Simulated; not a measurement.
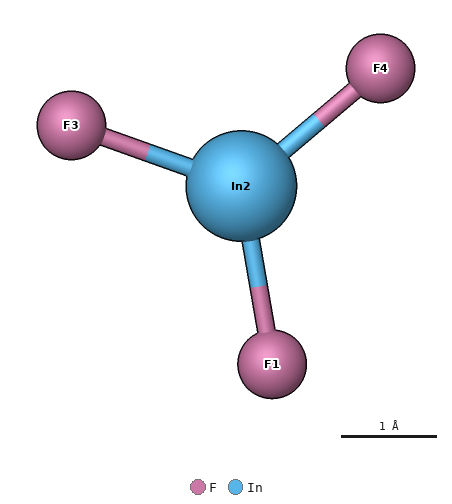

Fig. 1: The structure (ball-and-stick view, seen on its broad side; atoms are numbered from 1 in the order of the input). Sticks mark near contacts.

**Two runs on InF₃**

System: InF₃.
Method of run 1: RKS PBE0-D4/def2-TZVPP.

The geometry comes from this level: PBE0-D4/def2-TZVP. Text and figures count atoms from 1; the logs count them from 0 in places.

### Input file, run 1
```yaml
crystal:
  periodic: [false, false, false]
  atoms:
    - {symbol: F, position_ang: [-1.305657, -0.375485, 1.339823]}
    - {symbol: In, position_ang: [0.013932, -0.015074, -0.005127]}
    - {symbol: F, position_ang: [1.768078, -0.777134, 0.143748]}
    - {symbol: F, position_ang: [-0.420952, 1.107392, -1.498744]}
basis:
  gaussian: {orbitals: def2-TZVPP}
hamiltonian: {xc: pbe0, dispersion: d4}
output: {orbitals: {seedname: orbitals}}
```

Hardware: 2 CPU threads, shared host.

### Output (run 1)
```
Functional definition: PBE0
  parameter a = 0.25
  parameter kappa = 0.804
  parameter beta = 0.06672455060314922
  exchange = (1 - a)*pbe_x(kappa = kappa, mu = beta*pi^2/3) + a*exact_x
  correlation = pbe_c(beta = beta)
949 factors; their error is unknown
mean field evaluation 1: about -13315.3478 eV, gradient 6.8e1 eV
mean field evaluation 2: about -13294.0292 eV, gradient 1.4e2 eV
mean field evaluation 4: about -13322.3638 eV, gradient 1.0e0 eV
mean field evaluation 8: about -13322.4403 eV, gradient 3.9e-2 eV
mean field evaluation 16: about -13322.4403 eV, gradient 1.1e-5 eV
mean field -13322.44033778 eV, -489.5906521392 hartree, gradient 1.1e-5 eV, S^2 0.000000; 0 other end points of the search recorded, 0 dependent functions left out
reference -13322.44038649 eV, -489.5906539292 hartree; 24, 24 occupied and 119, 119 virtual orbitals, 949 factors
Total energy: -13322.48895178 eV, -489.5924386706 hartree
```

For run 2 the input was changed thus:
```diff
-  gaussian: {orbitals: def2-TZVPP}
+  gaussian: {orbitals: def2-SVP}
```

Predict how the results change.

The total energy of run 2 is 250.1 kcal/mol higher, which measures the change of settings and not a stability. The HOMO goes from −11.14 to −10.86 eV. The LUMO goes from −3.42 to −3.23 eV. The basis functions go from 143 to 68.

### Output (run 2)
```
Functional definition: PBE0
  parameter a = 0.25
  parameter kappa = 0.804
  parameter beta = 0.06672455060314922
  exchange = (1 - a)*pbe_x(kappa = kappa, mu = beta*pi^2/3) + a*exact_x
  correlation = pbe_c(beta = beta)
720 factors; integrals over basis functions are off by at most 2.4e-4 eV
mean field evaluation 1: about -13305.2250 eV, gradient 6.1e1 eV
mean field evaluation 2: about -13289.1630 eV, gradient 1.2e2 eV
mean field evaluation 4: about -13311.5274 eV, gradient 9.8e-1 eV
mean field evaluation 8: about -13311.5929 eV, gradient 1.8e-2 eV
mean field evaluation 16: about -13311.5929 eV, gradient 3.1e-5 eV
mean field -13311.59290839 eV, -489.1920164616 hartree, gradient 3.1e-5 eV, S^2 0.000000; 0 other end points of the search recorded, 0 dependent functions left out
reference -13311.59294689 eV, -489.1920178766 hartree; 24, 24 occupied and 44, 44 virtual orbitals, 720 factors
Total energy: -13311.64151218 eV, -489.1938026180 hartree
```

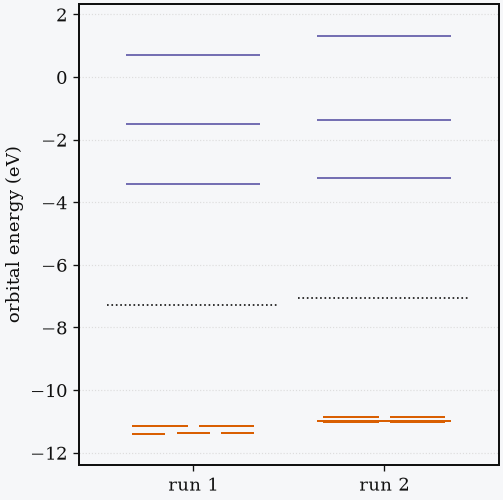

Fig. 2: The five highest filled and three lowest empty orbital energies of the two runs; the dotted lines part filled from empty levels. The HOMO–LUMO gap is 7.73 eV in run 1 and 7.63 eV in run 2.

### The two runs side by side

| quantity | run 1 | run 2 |
| --- | --- | --- |
| outcome | converged | converged |
| total energy (hartree) | −489.592439 | −489.193803 |
| HOMO (eV) | −11.14 | −10.86 |
| LUMO (eV) | −3.42 | −3.23 |
| basis functions | 143 | 68 |
| wall time (shared host) | 1.1 s | 0.55 s |
